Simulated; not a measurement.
# Run report: C4H8F2, molecular dynamics

C4H8F2, SMILES CC(F)C(C)F, set up with RKS PBE, rpa/6-31G*.

The geometry comes from this level: PBE0-D4/def2-TZVP.

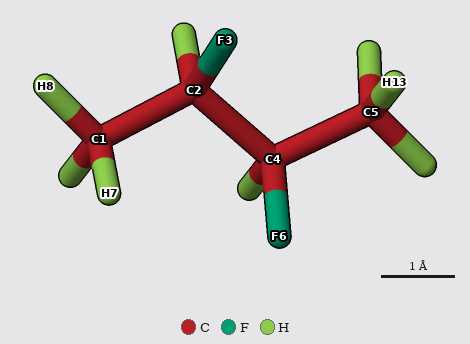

The input geometry (stick view, seen at a tilt; atoms are numbered from 1 in the order of the input). Bond lengths as drawn: C–C 1.51 to 1.52 Å, C–F 1.39 Å and C–H 1.09 to 1.10 Å.

**Outcome**

- outcome: refused by the program
- hardware: 4 threads of AMD EPYC, 31 GiB of memory available, shared host

The program refused the input: “forces are implemented only for Hartree–Fock and Kohn–Sham states of molecules, for MP2, coupled cluster and FCI on these and for active spaces without a correction or with SC-NEVPT2: ask for no forces”

**Input**
```yaml
crystal:
  periodic: [false, false, false]
  atoms:
    - {symbol: C, position_ang: [-1.715987, 0.896963, -0.046666]}
    - {symbol: C, position_ang: [-0.219321, 0.727093, -0.047921]}
    - {symbol: F, position_ang: [0.298147, 1.315417, 1.098986]}
    - {symbol: C, position_ang: [0.230524, -0.718462, -0.121031]}
    - {symbol: C, position_ang: [1.712022, -0.903219, 0.078710]}
    - {symbol: F, position_ang: [-0.445795, -1.462689, 0.837102]}
    - {symbol: H, position_ang: [-2.154544, 0.377728, 0.805657]}
    - {symbol: H, position_ang: [-1.971844, 1.955640, 0.009597]}
    - {symbol: H, position_ang: [-2.144507, 0.485328, -0.963378]}
    - {symbol: H, position_ang: [0.230362, 1.251971, -0.900545]}
    - {symbol: H, position_ang: [-0.081035, -1.107782, -1.098804]}
    - {symbol: H, position_ang: [2.268005, -0.366378, -0.693375]}
    - {symbol: H, position_ang: [2.012640, -0.519445, 1.053766]}
    - {symbol: H, position_ang: [1.968335, -1.961463, 0.016701]}
basis:
  gaussian: {orbitals: "6-31G*"}
hamiltonian: {xc: {name: PBE}}
correlation: {method: rpa}
md: {timestep: 0.5 fs, n_steps: 20, ensemble: nvt_langevin, temperature: 300, initial_velocities: maxwell_boltzmann, friction: 0.01, seed: 132}
```

Launched with:
```bash
dft run in.yaml --threads 4 --pin off --events-out ev --progress --plain --max-ram 11315MiB
```

**Output**
```
Error: forces are implemented only for Hartree–Fock and Kohn–Sham states of molecules, for MP2, coupled cluster and FCI on these and for active spaces without a correction or with SC-NEVPT2: ask for no forces
```

Cost: the run behind this (14 atoms in its input) lasted 0.05 s of wall time on 4 threads of AMD EPYC 7R32. The machine was shared with other jobs. The program was a development build.
